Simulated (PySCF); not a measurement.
# Zr: excitation energies in aug-cc-pVTZ-PP with ECP28, part 2 of 3

Each state of zirconium is computed at each level; their differences give the excitation energy. How far do the methods differ?

PySCF 2.14.0; aug-cc-pVTZ-PP with ECP28, scalar relativity through the core potential. The scripts are equivalent inputs of a driver's runs. Earlier steps stand in the parts before.

**4. Zr [Kr] 4d1 5s2 5p1, method by method**

Level: UHF.

input.py

```python
from pyscf import gto, scf, dft, mp, cc
import basis_set_exchange as bse
txt = bse.get_basis("aug-cc-pVTZ-PP", elements=["Zr"], fmt="nwchem", header=False)
cut = txt.index("\nECP")
mol = gto.M(atom="Zr 0 0 0", charge=0, spin=2, symmetry="D2h",
            basis=gto.basis.parse(txt[:cut]),
            ecp={"Zr": gto.basis.parse_ecp(txt[cut:])})
mf = scf.UHF(mol)
mf.irrep_nelec = {'Ag': (2, 2), 'B1g': (1, 0), 'B1u': (2, 1), 'B2u': (1, 1), 'B3u': (1, 1)}
mf.kernel()
```

The program printed:

```text
damping factor = 0
level_shift factor = 0
DIIS = <class 'pyscf.scf.diis.CDIIS'>
diis_start_cycle = 1
diis_space = 10
diis_damp = 0
SCF conv_tol = 1e-09
SCF conv_tol_grad = None
number electrons alpha = 7  beta = 5
cycle= 1 E= -46.2015991243265  delta_E= -0.00638  |g|= 0.0261  |ddm|= 0.0935
cycle= 2 E= -46.2031709018443  delta_E= -0.00157  |g|= 0.0154  |ddm|= 0.0601
cycle= 3 E= -46.2049123497864  delta_E= -0.00174  |g|= 0.0154  |ddm|= 0.0732
cycle= 4 E= -46.2024169656355  delta_E= 0.0025  |g|= 0.0131  |ddm|= 0.11
cycle= 5 E= -46.1992519823948  delta_E= 0.00316  |g|= 0.0104  |ddm|= 0.232
cycle= 6 E= -46.1992417205746  delta_E= 1.03e-05  |g|= 0.0106  |ddm|= 0.000937
cycle= 7 E= -46.1992116563622  delta_E= 3.01e-05  |g|= 0.00548  |ddm|= 0.126
cycle= 8 E= -46.1994687303618  delta_E= -0.000257  |g|= 0.00428  |ddm|= 0.0474
cycle= 9 E= -46.199867375355  delta_E= -0.000399  |g|= 0.00339  |ddm|= 0.113
cycle= 10 E= -46.199879976205  delta_E= -1.26e-05  |g|= 0.00213  |ddm|= 0.0158
cycle= 11 E= -46.1998824573506  delta_E= -2.48e-06  |g|= 0.000543  |ddm|= 0.0136
cycle= 12 E= -46.1998823365692  delta_E= 1.21e-07  |g|= 0.000159  |ddm|= 0.00435
cycle= 13 E= -46.199882440069  delta_E= -1.03e-07  |g|= 6e-05  |ddm|= 0.00275
cycle= 14 E= -46.1998824585228  delta_E= -1.85e-08  |g|= 1.26e-05  |ddm|= 0.000886
cycle= 15 E= -46.1998824584763  delta_E= 4.66e-11  |g|= 9.11e-06  |ddm|= 0.000205
converged SCF energy = -46.1998824584763  <S^2> = 2.0819891  2S+1 = 3.0541703
```

It used 2.6 s of CPU time after the integrals (shared host).

The occupied shells:

```
shell  electrons  mean orbital energy (eV)  spread (eV)  rms radius (bohr)
 4s α          1                   -72.677            0               1.30
 4s β          1                   -71.501            0               1.30
 4p α          3                   -45.066        1.108               1.46
 4p β          3                   -43.494        0.865               1.46
 4d α          1                   -11.767            0               2.19
 5s α          1                    -8.467            0               3.84
 5s β          1                    -6.989            0               3.84
 5p α          1                    -4.505            0               5.07
```

⟨S²⟩ = 2.082, ⟨L²⟩ = 8.57.

⟨L²⟩ = 8.57 against 12 for a pure F term, so this real determinant mixes terms. Energies and moments cover only the electrons outside the core potential.

Level: LDA.

input.py differs from the last one in:

```diff
@@ -7,3 +7,3 @@
             ecp={"Zr": gto.basis.parse_ecp(txt[cut:])})
-mf = scf.UHF(mol)
+mf = dft.UKS(mol, xc="LDA,VWN")
 mf.irrep_nelec = {'Ag': (2, 2), 'B1g': (1, 0), 'B1u': (2, 1), 'B2u': (1, 1), 'B3u': (1, 1)}
```

The program printed:

```text
damping factor = 0
level_shift factor = 0
DIIS = <class 'pyscf.scf.diis.CDIIS'>
diis_start_cycle = 1
diis_space = 10
diis_damp = 0
SCF conv_tol = 1e-09
SCF conv_tol_grad = None
number electrons alpha = 7  beta = 5
XC functionals = LDA,VWN
    P. A. M. Dirac.,  Math. Proc. Cambridge Philos. Soc. 26, 376 (1930)
    F. Bloch.,  Z. Phys. 57, 545 (1929)
    S. H. Vosko, L. Wilk, and M. Nusair.,  Can. J. Phys. 58, 1200 (1980)
cycle= 1 E= -46.5007210479002  delta_E= -0.00646  |g|= 0.0157  |ddm|= 0.266
cycle= 2 E= -46.5007062529752  delta_E= 1.48e-05  |g|= 0.00706  |ddm|= 0.175
cycle= 3 E= -46.5003641138861  delta_E= 0.000342  |g|= 0.00934  |ddm|= 0.109
cycle= 4 E= -46.4997564356962  delta_E= 0.000608  |g|= 0.0143  |ddm|= 0.0971
cycle= 5 E= -46.5007821301245  delta_E= -0.00103  |g|= 0.00905  |ddm|= 0.218
cycle= 6 E= -46.5009096077395  delta_E= -0.000127  |g|= 0.00727  |ddm|= 0.0884
cycle= 7 E= -46.5010227907301  delta_E= -0.000113  |g|= 0.00716  |ddm|= 0.0716
cycle= 8 E= -46.4996817797541  delta_E= 0.00134  |g|= 0.0225  |ddm|= 0.335
cycle= 9 E= -46.4997305404747  delta_E= -4.88e-05  |g|= 0.0218  |ddm|= 0.00521
cycle= 10 E= -46.5009338447114  delta_E= -0.0012  |g|= 0.00824  |ddm|= 0.279
[... 98 lines left out ...]
cycle= 43 E= -46.5023919901648  delta_E= -0.000775  |g|= 0.0653  |ddm|= 0.0457
cycle= 44 E= -46.5036711364956  delta_E= -0.00128  |g|= 0.0539  |ddm|= 0.0522
cycle= 45 E= -46.5054879540038  delta_E= -0.00182  |g|= 0.0326  |ddm|= 0.0859
cycle= 46 E= -46.5067421728598  delta_E= -0.00125  |g|= 0.0161  |ddm|= 0.0938
cycle= 47 E= -46.5073509025997  delta_E= -0.000609  |g|= 0.0147  |ddm|= 0.055
cycle= 48 E= -46.507241664704  delta_E= 0.000109  |g|= 0.054  |ddm|= 1.13
cycle= 49 E= -46.5076085209966  delta_E= -0.000367  |g|= 0.0472  |ddm|= 0.0897
cycle= 50 E= -46.5079854747986  delta_E= -0.000377  |g|= 0.0167  |ddm|= 1.13
cycle= 51 E= -46.5081380254361  delta_E= -0.000153  |g|= 0.0178  |ddm|= 0.0208
cycle= 52 E= -46.5078028025633  delta_E= 0.000335  |g|= 0.0399  |ddm|= 1.13
[... the stored log ends here ...]
```

CPU time 17 s on a shared host, the integrals not counted.

This run did not converge, so its energy enters no difference.

Level: PBE.

input.py differs from the last one in:

```diff
@@ -7,3 +7,3 @@
             ecp={"Zr": gto.basis.parse_ecp(txt[cut:])})
-mf = dft.UKS(mol, xc="LDA,VWN")
+mf = dft.UKS(mol, xc="PBE")
 mf.irrep_nelec = {'Ag': (2, 2), 'B1g': (1, 0), 'B1u': (2, 1), 'B2u': (1, 1), 'B3u': (1, 1)}
```

The program printed:

```text
damping factor = 0
level_shift factor = 0
DIIS = <class 'pyscf.scf.diis.CDIIS'>
diis_start_cycle = 1
diis_space = 10
diis_damp = 0
SCF conv_tol = 1e-09
SCF conv_tol_grad = None
number electrons alpha = 7  beta = 5
XC functionals = PBE
    J. P. Perdew, K. Burke, and M. Ernzerhof.,  Phys. Rev. Lett. 77, 3865 (1996)
    J. P. Perdew, K. Burke, and M. Ernzerhof.,  Phys. Rev. Lett. 78, 1396 (1997)
    J. P. Perdew, K. Burke, and M. Ernzerhof.,  Phys. Rev. Lett. 77, 3865 (1996)
    J. P. Perdew, K. Burke, and M. Ernzerhof.,  Phys. Rev. Lett. 78, 1396 (1997)
cycle= 1 E= -46.6353095654035  delta_E= -0.00498  |g|= 0.0235  |ddm|= 0.339
cycle= 2 E= -46.6353051086192  delta_E= 4.46e-06  |g|= 0.0137  |ddm|= 0.215
cycle= 3 E= -46.6352016462705  delta_E= 0.000103  |g|= 0.0141  |ddm|= 0.22
cycle= 4 E= -46.6342320137657  delta_E= 0.00097  |g|= 0.0169  |ddm|= 0.141
cycle= 5 E= -46.6351217356641  delta_E= -0.00089  |g|= 0.0098  |ddm|= 0.187
cycle= 6 E= -46.6353739236746  delta_E= -0.000252  |g|= 0.0115  |ddm|= 0.132
cycle= 7 E= -46.6355061702202  delta_E= -0.000132  |g|= 0.0135  |ddm|= 0.0748
cycle= 8 E= -46.6351301943706  delta_E= 0.000376  |g|= 0.0121  |ddm|= 0.169
cycle= 9 E= -46.6349259539486  delta_E= 0.000204  |g|= 0.0133  |ddm|= 0.0641
cycle= 10 E= -46.6349376756961  delta_E= -1.17e-05  |g|= 0.0136  |ddm|= 0.0227
[... 97 lines left out ...]
cycle= 41 E= -46.6451507470057  delta_E= 0.00152  |g|= 0.0188  |ddm|= 1.13
cycle= 42 E= -46.6477145986483  delta_E= -0.00256  |g|= 0.0522  |ddm|= 1.13
cycle= 43 E= -46.6453467711354  delta_E= 0.00237  |g|= 0.0206  |ddm|= 1.13
cycle= 44 E= -46.6482799368977  delta_E= -0.00293  |g|= 0.0459  |ddm|= 1.13
cycle= 45 E= -46.645319284317  delta_E= 0.00296  |g|= 0.0224  |ddm|= 1.13
cycle= 46 E= -46.6487645969886  delta_E= -0.00345  |g|= 0.0395  |ddm|= 1.13
cycle= 47 E= -46.6451738906949  delta_E= 0.00359  |g|= 0.0257  |ddm|= 1.13
cycle= 48 E= -46.6489862349878  delta_E= -0.00381  |g|= 0.037  |ddm|= 1.13
cycle= 49 E= -46.6451366839836  delta_E= 0.00385  |g|= 0.0259  |ddm|= 1.13
cycle= 50 E= -46.64902026361  delta_E= -0.00388  |g|= 0.0377  |ddm|= 1.13
[... the stored log ends here ...]
```

It used 25 s of CPU time after the integrals (shared host).

This run did not converge, so its energy enters no difference.

Level: PBE0.

input.py differs from the last one in:

```diff
@@ -7,3 +7,3 @@
             ecp={"Zr": gto.basis.parse_ecp(txt[cut:])})
-mf = dft.UKS(mol, xc="PBE")
+mf = dft.UKS(mol, xc="PBE0")
 mf.irrep_nelec = {'Ag': (2, 2), 'B1g': (1, 0), 'B1u': (2, 1), 'B2u': (1, 1), 'B3u': (1, 1)}
```

The program printed:

```text
damping factor = 0
level_shift factor = 0
DIIS = <class 'pyscf.scf.diis.CDIIS'>
diis_start_cycle = 1
diis_space = 10
diis_damp = 0
SCF conv_tol = 1e-09
SCF conv_tol_grad = None
number electrons alpha = 7  beta = 5
XC functionals = PBE0
    C. Adamo and V. Barone.,  J. Chem. Phys. 110, 6158 (1999)
    M. Ernzerhof and G. E. Scuseria.,  J. Chem. Phys. 110, 5029 (1999)
cycle= 1 E= -46.6234744547654  delta_E= -0.0047  |g|= 0.0167  |ddm|= 0.256
cycle= 2 E= -46.6245655351443  delta_E= -0.00109  |g|= 0.0107  |ddm|= 0.108
cycle= 3 E= -46.6262275915033  delta_E= -0.00166  |g|= 0.0128  |ddm|= 0.104
cycle= 4 E= -46.6238978575277  delta_E= 0.00233  |g|= 0.00687  |ddm|= 0.162
cycle= 5 E= -46.6231824340849  delta_E= 0.000715  |g|= 0.00676  |ddm|= 0.172
cycle= 6 E= -46.6231887640641  delta_E= -6.33e-06  |g|= 0.00395  |ddm|= 0.0123
cycle= 7 E= -46.6231885265485  delta_E= 2.38e-07  |g|= 4.18e-05  |ddm|= 0.0233
cycle= 8 E= -46.6231885240795  delta_E= 2.47e-09  |g|= 2.22e-05  |ddm|= 0.000982
cycle= 9 E= -46.6231885255508  delta_E= -1.47e-09  |g|= 3.06e-05  |ddm|= 0.00021
cycle= 10 E= -46.6231885272683  delta_E= -1.72e-09  |g|= 2.11e-05  |ddm|= 0.000196
cycle= 11 E= -46.6231885317717  delta_E= -4.5e-09  |g|= 1.17e-05  |ddm|= 0.000915
cycle= 12 E= -46.6231885318886  delta_E= -1.17e-10  |g|= 1.1e-06  |ddm|= 0.000222
converged SCF energy = -46.6231885318886  <S^2> = 2.0111326  2S+1 = 3.0074126
```

It used 2.8 s of CPU time after the integrals (shared host).

Level: r2SCAN.

input.py differs from the last one in:

```diff
@@ -7,3 +7,3 @@
             ecp={"Zr": gto.basis.parse_ecp(txt[cut:])})
-mf = dft.UKS(mol, xc="PBE0")
+mf = dft.UKS(mol, xc="R2SCAN")
 mf.irrep_nelec = {'Ag': (2, 2), 'B1g': (1, 0), 'B1u': (2, 1), 'B2u': (1, 1), 'B3u': (1, 1)}
```

The program printed:

```text
damping factor = 0
level_shift factor = 0
DIIS = <class 'pyscf.scf.diis.CDIIS'>
diis_start_cycle = 1
diis_space = 10
diis_damp = 0
SCF conv_tol = 1e-09
SCF conv_tol_grad = None
number electrons alpha = 7  beta = 5
XC functionals = R2SCAN
    J. W. Furness, A. D. Kaplan, J. Ning, J. P. Perdew, and J. Sun.,  J. Phys. Chem. Lett. 11, 8208-8215 (2020)
    J. W. Furness, A. D. Kaplan, J. Ning, J. P. Perdew, and J. Sun.,  J. Phys. Chem. Lett. 11, 9248-9248 (2020)
    J. W. Furness, A. D. Kaplan, J. Ning, J. P. Perdew, and J. Sun.,  J. Phys. Chem. Lett. 11, 8208-8215 (2020)
    J. W. Furness, A. D. Kaplan, J. Ning, J. P. Perdew, and J. Sun.,  J. Phys. Chem. Lett. 11, 9248-9248 (2020)
cycle= 1 E= -46.6398535117789  delta_E= -0.00439  |g|= 0.0279  |ddm|= 0.488
cycle= 2 E= -46.6382709744276  delta_E= 0.00158  |g|= 0.0901  |ddm|= 1.12
cycle= 3 E= -46.6390011406053  delta_E= -0.00073  |g|= 0.0853  |ddm|= 0.029
cycle= 4 E= -46.6489221619624  delta_E= -0.00992  |g|= 0.0447  |ddm|= 1.11
cycle= 5 E= -46.6508729521407  delta_E= -0.00195  |g|= 0.037  |ddm|= 0.47
cycle= 6 E= -46.6528812567612  delta_E= -0.00201  |g|= 0.0655  |ddm|= 0.399
cycle= 7 E= -46.6526954178737  delta_E= 0.000186  |g|= 0.0678  |ddm|= 0.0968
cycle= 8 E= -46.6419298295956  delta_E= 0.0108  |g|= 0.102  |ddm|= 1.17
cycle= 9 E= -46.644198839937  delta_E= -0.00227  |g|= 0.0971  |ddm|= 0.0749
cycle= 10 E= -46.6443106593456  delta_E= -0.000112  |g|= 0.106  |ddm|= 0.0456
[... 94 lines left out ...]
cycle= 38 E= -46.645481690626  delta_E= -3.3e-05  |g|= 0.0411  |ddm|= 0.0242
cycle= 39 E= -46.6454849735264  delta_E= -3.28e-06  |g|= 0.0435  |ddm|= 0.0157
cycle= 40 E= -46.6456539525317  delta_E= -0.000169  |g|= 0.0439  |ddm|= 0.0284
cycle= 41 E= -46.6460688039774  delta_E= -0.000415  |g|= 0.0403  |ddm|= 0.0309
cycle= 42 E= -46.6465370042376  delta_E= -0.000468  |g|= 0.037  |ddm|= 0.0351
cycle= 43 E= -46.6474683886326  delta_E= -0.000931  |g|= 0.0263  |ddm|= 0.0763
cycle= 44 E= -46.6477403668594  delta_E= -0.000272  |g|= 0.0298  |ddm|= 0.0383
cycle= 45 E= -46.6479725115022  delta_E= -0.000232  |g|= 0.0326  |ddm|= 0.0227
cycle= 46 E= -46.6481726096444  delta_E= -0.0002  |g|= 0.0357  |ddm|= 0.0258
cycle= 47 E= -46.6482740174375  delta_E= -0.000101  |g|= 0.0403  |ddm|= 0.0208
[... the stored log ends here ...]
```

It used 66 s of CPU time after the integrals (shared host).

This run did not converge, so its energy enters no difference.

Level: r2SCANh.

input.py differs from the last one in:

```diff
@@ -7,3 +7,3 @@
             ecp={"Zr": gto.basis.parse_ecp(txt[cut:])})
-mf = dft.UKS(mol, xc="R2SCAN")
+mf = dft.UKS(mol, xc="HYB_MGGA_XC_R2SCANH")
 mf.irrep_nelec = {'Ag': (2, 2), 'B1g': (1, 0), 'B1u': (2, 1), 'B2u': (1, 1), 'B3u': (1, 1)}
```

The program printed:

```text
damping factor = 0
level_shift factor = 0
DIIS = <class 'pyscf.scf.diis.CDIIS'>
diis_start_cycle = 1
diis_space = 10
diis_damp = 0
SCF conv_tol = 1e-09
SCF conv_tol_grad = None
number electrons alpha = 7  beta = 5
XC functionals = HYB_MGGA_XC_R2SCANH
    M. Bursch, H. Neugebauer, S. Ehlert, and S. Grimme.,  J. Chem. Phys. 156, 134105 (2022)
cycle= 1 E= -46.6329125931343  delta_E= -0.00599  |g|= 0.0166  |ddm|= 0.409
cycle= 2 E= -46.6373709882318  delta_E= -0.00446  |g|= 0.0203  |ddm|= 0.239
cycle= 3 E= -46.641482487869  delta_E= -0.00411  |g|= 0.0269  |ddm|= 0.157
cycle= 4 E= -46.6338079775668  delta_E= 0.00767  |g|= 0.0156  |ddm|= 0.351
cycle= 5 E= -46.6329752988514  delta_E= 0.000833  |g|= 0.0217  |ddm|= 0.235
cycle= 6 E= -46.6333224058789  delta_E= -0.000347  |g|= 0.0103  |ddm|= 0.114
cycle= 7 E= -46.6341884865279  delta_E= -0.000866  |g|= 0.0107  |ddm|= 0.212
cycle= 8 E= -46.6350674744159  delta_E= -0.000879  |g|= 0.00949  |ddm|= 0.17
cycle= 9 E= -46.6347042523361  delta_E= 0.000363  |g|= 0.00804  |ddm|= 0.0605
cycle= 10 E= -46.6345836670518  delta_E= 0.000121  |g|= 0.00447  |ddm|= 0.0548
cycle= 11 E= -46.6345446661023  delta_E= 3.9e-05  |g|= 0.00422  |ddm|= 0.0681
cycle= 12 E= -46.6344967895685  delta_E= 4.79e-05  |g|= 0.00265  |ddm|= 0.0431
cycle= 13 E= -46.6344908609584  delta_E= 5.93e-06  |g|= 0.00119  |ddm|= 0.0333
cycle= 14 E= -46.6344924824642  delta_E= -1.62e-06  |g|= 0.000164  |ddm|= 0.0139
cycle= 15 E= -46.6344925331376  delta_E= -5.07e-08  |g|= 3.13e-05  |ddm|= 0.00351
cycle= 16 E= -46.6344925387316  delta_E= -5.59e-09  |g|= 1.13e-05  |ddm|= 0.00103
cycle= 17 E= -46.6344925386148  delta_E= 1.17e-10  |g|= 2.33e-06  |ddm|= 9.87e-05
converged SCF energy = -46.6344925386148  <S^2> = 2.0417315  2S+1 = 3.0276932
```

CPU time 7.3 s on a shared host, the integrals not counted.

⟨L²⟩ = 9.91 against 12 for a pure F term, so this real determinant mixes terms. Energies and moments cover only the electrons outside the core potential. The s, p, d and f populations moved away from the nominal configuration during the SCF.

Level: wB97X.

input.py differs from the last one in:

```diff
@@ -7,3 +7,3 @@
             ecp={"Zr": gto.basis.parse_ecp(txt[cut:])})
-mf = dft.UKS(mol, xc="HYB_MGGA_XC_R2SCANH")
+mf = dft.UKS(mol, xc="WB97X")
 mf.irrep_nelec = {'Ag': (2, 2), 'B1g': (1, 0), 'B1u': (2, 1), 'B2u': (1, 1), 'B3u': (1, 1)}
```

The program printed:

```text
damping factor = 0
level_shift factor = 0
DIIS = <class 'pyscf.scf.diis.CDIIS'>
diis_start_cycle = 1
diis_space = 10
diis_damp = 0
SCF conv_tol = 1e-09
SCF conv_tol_grad = None
number electrons alpha = 7  beta = 5
XC functionals = WB97X
    J.-D. Chai and M. Head-Gordon.,  J. Chem. Phys. 128, 084106 (2008)
cycle= 1 E= -46.631573845178  delta_E= -0.00582  |g|= 0.0191  |ddm|= 0.376
cycle= 2 E= -46.6324027498311  delta_E= -0.000829  |g|= 0.00905  |ddm|= 0.102
cycle= 3 E= -46.6329270698336  delta_E= -0.000524  |g|= 0.008  |ddm|= 0.0528
cycle= 4 E= -46.6334677435066  delta_E= -0.000541  |g|= 0.00809  |ddm|= 0.0442
cycle= 5 E= -46.6327128654744  delta_E= 0.000755  |g|= 0.00775  |ddm|= 0.0588
cycle= 6 E= -46.6298668956636  delta_E= 0.00285  |g|= 0.0131  |ddm|= 0.289
cycle= 7 E= -46.6295884046283  delta_E= 0.000278  |g|= 0.0179  |ddm|= 0.0267
cycle= 8 E= -46.629717067756  delta_E= -0.000129  |g|= 0.00692  |ddm|= 0.12
cycle= 9 E= -46.6293935510064  delta_E= 0.000324  |g|= 0.00635  |ddm|= 0.0906
cycle= 10 E= -46.629012384444  delta_E= 0.000381  |g|= 0.00415  |ddm|= 0.133
[... 99 lines left out ...]
cycle= 46 E= -46.6293954710431  delta_E= 2.21e-05  |g|= 0.00297  |ddm|= 0.0358
cycle= 47 E= -46.6293193490766  delta_E= 7.61e-05  |g|= 0.003  |ddm|= 0.0197
cycle= 48 E= -46.628937603596  delta_E= 0.000382  |g|= 0.00634  |ddm|= 0.14
cycle= 49 E= -46.629201539168  delta_E= -0.000264  |g|= 0.00807  |ddm|= 0.156
cycle= 50 E= -46.6292688151522  delta_E= -6.73e-05  |g|= 0.0062  |ddm|= 0.0209
cycle= 51 E= -46.6293931262322  delta_E= -0.000124  |g|= 0.00782  |ddm|= 0.0498
cycle= 52 E= -46.6291703247724  delta_E= 0.000223  |g|= 0.00405  |ddm|= 0.124
cycle= 53 E= -46.6292849896652  delta_E= -0.000115  |g|= 0.00692  |ddm|= 0.0703
cycle= 54 E= -46.6293682261782  delta_E= -8.32e-05  |g|= 0.00692  |ddm|= 0.0295
cycle= 55 E= -46.6299555831343  delta_E= -0.000587  |g|= 0.0276  |ddm|= 0.325
[... the stored log ends here ...]
```

It used 48 s of CPU time after the integrals (shared host).

This run did not converge, so its energy enters no difference.

Level: B3LYP.

input.py differs from the last one in:

```diff
@@ -7,3 +7,3 @@
             ecp={"Zr": gto.basis.parse_ecp(txt[cut:])})
-mf = dft.UKS(mol, xc="WB97X")
+mf = dft.UKS(mol, xc="B3LYP")
 mf.irrep_nelec = {'Ag': (2, 2), 'B1g': (1, 0), 'B1u': (2, 1), 'B2u': (1, 1), 'B3u': (1, 1)}
```

The program printed:

```text
damping factor = 0
level_shift factor = 0
DIIS = <class 'pyscf.scf.diis.CDIIS'>
diis_start_cycle = 1
diis_space = 10
diis_damp = 0
SCF conv_tol = 1e-09
SCF conv_tol_grad = None
number electrons alpha = 7  beta = 5
XC functionals = B3LYP
    P. J. Stephens, F. J. Devlin, C. F. Chabalowski, and M. J. Frisch.,  J. Phys. Chem. 98, 11623 (1994)
cycle= 1 E= -46.6556923990328  delta_E= -0.00519  |g|= 0.0202  |ddm|= 0.307
cycle= 2 E= -46.6570045634388  delta_E= -0.00131  |g|= 0.0127  |ddm|= 0.121
cycle= 3 E= -46.6591662312701  delta_E= -0.00216  |g|= 0.0138  |ddm|= 0.131
cycle= 4 E= -46.6559957227332  delta_E= 0.00317  |g|= 0.00607  |ddm|= 0.226
cycle= 5 E= -46.6555261980183  delta_E= 0.00047  |g|= 0.00711  |ddm|= 0.156
cycle= 6 E= -46.6555289070692  delta_E= -2.71e-06  |g|= 0.0054  |ddm|= 0.00834
cycle= 7 E= -46.6555282636214  delta_E= 6.43e-07  |g|= 0.000208  |ddm|= 0.0302
cycle= 8 E= -46.6555283621096  delta_E= -9.85e-08  |g|= 0.000222  |ddm|= 0.00153
cycle= 9 E= -46.655528487334  delta_E= -1.25e-07  |g|= 0.000147  |ddm|= 0.00251
cycle= 10 E= -46.6555285537287  delta_E= -6.64e-08  |g|= 1.64e-05  |ddm|= 0.00349
cycle= 11 E= -46.6555285539181  delta_E= -1.89e-10  |g|= 1.98e-06  |ddm|= 7.91e-05
converged SCF energy = -46.6555285539181  <S^2> = 2.0082942  2S+1 = 3.0055244
```

It used 2.5 s of CPU time after the integrals (shared host).

Level: wB97M-V.

input.py differs from the last one in:

```diff
@@ -7,3 +7,3 @@
             ecp={"Zr": gto.basis.parse_ecp(txt[cut:])})
-mf = dft.UKS(mol, xc="B3LYP")
+mf = dft.UKS(mol, xc="WB97M_V")
 mf.irrep_nelec = {'Ag': (2, 2), 'B1g': (1, 0), 'B1u': (2, 1), 'B2u': (1, 1), 'B3u': (1, 1)}
```

The program printed:

```text
damping factor = 0
level_shift factor = 0
DIIS = <class 'pyscf.scf.diis.CDIIS'>
diis_start_cycle = 1
diis_space = 10
diis_damp = 0
SCF conv_tol = 1e-09
SCF conv_tol_grad = None
number electrons alpha = 7  beta = 5
XC functionals = WB97M_V
    N. Mardirossian and M. Head-Gordon.,  J. Chem. Phys. 144, 214110 (2016)
NLC functional = WB97M_V
cycle= 1 E= -46.5609104558934  delta_E= -0.00471  |g|= 0.0162  |ddm|= 0.399
cycle= 2 E= -46.5613666221876  delta_E= -0.000456  |g|= 0.00649  |ddm|= 0.117
cycle= 3 E= -46.5616041417065  delta_E= -0.000238  |g|= 0.00541  |ddm|= 0.0388
cycle= 4 E= -46.5618641259139  delta_E= -0.00026  |g|= 0.00556  |ddm|= 0.0305
cycle= 5 E= -46.5613958325668  delta_E= 0.000468  |g|= 0.00506  |ddm|= 0.0545
cycle= 6 E= -46.5610428649714  delta_E= 0.000353  |g|= 0.00461  |ddm|= 0.0534
cycle= 7 E= -46.5611514698283  delta_E= -0.000109  |g|= 0.00413  |ddm|= 0.0753
cycle= 8 E= -46.5612489158184  delta_E= -9.74e-05  |g|= 0.00326  |ddm|= 0.0229
cycle= 9 E= -46.5616339645645  delta_E= -0.000385  |g|= 0.00329  |ddm|= 0.185
cycle= 10 E= -46.5616366960403  delta_E= -2.73e-06  |g|= 0.000626  |ddm|= 0.0325
cycle= 11 E= -46.5616432762487  delta_E= -6.58e-06  |g|= 0.000682  |ddm|= 0.0316
cycle= 12 E= -46.561644645644  delta_E= -1.37e-06  |g|= 8.5e-05  |ddm|= 0.00937
cycle= 13 E= -46.5616446859992  delta_E= -4.04e-08  |g|= 3.44e-05  |ddm|= 0.00124
cycle= 14 E= -46.5616446883604  delta_E= -2.36e-09  |g|= 1.2e-05  |ddm|= 0.000211
cycle= 15 E= -46.5616446887519  delta_E= -3.92e-10  |g|= 1.64e-06  |ddm|= 0.000111
converged SCF energy = -46.5616446887519  <S^2> = 2.0163733  2S+1 = 3.0108957
```

It used 7.6 s of CPU time after the integrals (shared host).

**5. Zr [Kr] 4d1 5s2 5p1, continued**

Level: MP2 (valence).

Edit input.py of step 4 so:

```diff
@@ -7,4 +7,5 @@
             ecp={"Zr": gto.basis.parse_ecp(txt[cut:])})
-mf = dft.UKS(mol, xc="WB97M_V")
+mf = scf.UHF(mol)
 mf.irrep_nelec = {'Ag': (2, 2), 'B1g': (1, 0), 'B1u': (2, 1), 'B2u': (1, 1), 'B3u': (1, 1)}
 mf.kernel()
+mp.UMP2(mf, frozen=4).kernel()
```

No log was kept for this step.

CPU time 0.35 s on a shared host, the integrals not counted.

With 4 electrons correlated, the MP2 correlation energy is -0.04450 hartree (-0.00766 same spin, -0.03684 opposite spin); the SCS form gives -0.04676. Largest pairs of shells: 5s-5p -0.0163, 5s-5s -0.0156, 4d-5s -0.0106, 4d-5p -0.0020, 5p-5p 0.0000.

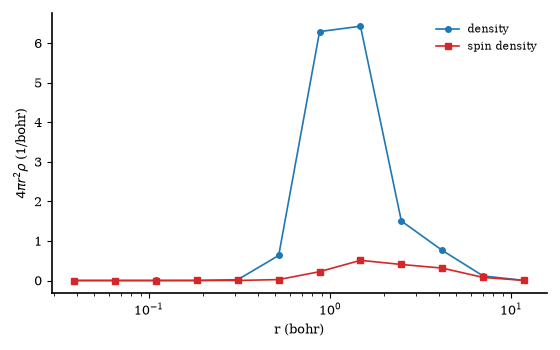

Radial density 4πr²ρ of Zr at UHF, the electrons outside the core potential, at 12 stored radii joined by straight lines.

[end of part 2 of 3]
